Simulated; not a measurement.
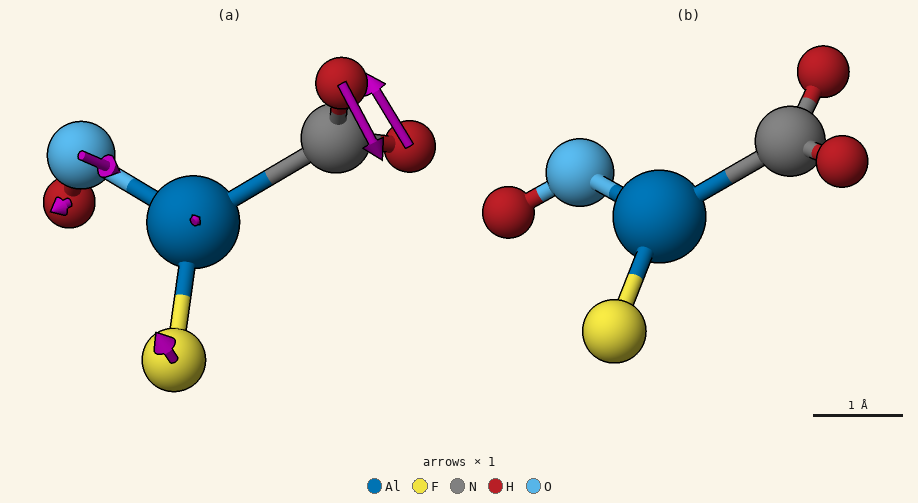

The structure of AlNH3OF before (left) and after (right) a relaxation, at one scale. The purple arrows give the displacements, at their true length.

A ball-and-stick model, seen at a tilt.

The run prepares the start of a later molecular dynamics calculation, from a guessed geometry.

Computed with RKS B3LYP-D4/cc-pVDZ.

Input file:
```yaml
crystal:
  periodic: [false, false, false]
  atoms:
    - { symbol: Al, position_ang: [0.0, 0.0, 0.0] }
    - { symbol: F, position_ang: [0.0, 0.0, 1.69] }
    - { symbol: "N", position_ang: [1.6627, 0.0, -0.96] }
    - { symbol: H, position_ang: [2.1293, -0.9179, -1.2118] }
    - { symbol: H, position_ang: [2.1141, 0.9179, -1.2382] }
    - { symbol: O, position_ang: [-1.5415, 0.0, -0.89] }
    - { symbol: H, position_ang: [-2.0512, -0.8467, -0.6815] }
basis:
  gaussian: { orbitals: cc-pVDZ }
hamiltonian:
  xc: b3lyp
  dispersion: d4
relax:
  f_tol: 0.02
  max_steps: 40
```

Command:
```bash
dft run input.yaml --threads 1 --pin off --max-ram 2048MiB --backend cpu --events-out ev --progress --plain --runs-dir out
```

### Summarise the run.

The largest moves after the best rigid fit, 1.01 Å, are those of H4 and H5. By element the largest moves are H 1.01 Å, O 0.67 Å, F 0.48 Å, Al 0.12 Å, N 0.07 Å. Among the contacts that change: Al1–N3 1.920 → 1.767 Å, Al1–O6 1.780 → 1.720 Å, O6–H7 1.010 → 0.964 Å, N3–H4 1.060 → 1.015 Å. Bond angles that change, for instance: Al1–O6–H7 109.5° → 121.3°, H4–N3–H5 120.0° → 111.0°, Al1–N3–H5 120.0° → 124.8°. Among other motions, groups turn about Al1–N3 by about 90°, Al1–O6 by about 65°. The energy falls by 21.5 kcal/mol in 10 geometry steps. The largest force component goes from 1.9 to 0.005 eV/Å. Cost: 19 s on 1 thread of Intel(R) Xeon(R) 6975P-C (Granite Rapids), on a shared host, peak memory 0.16 GiB.
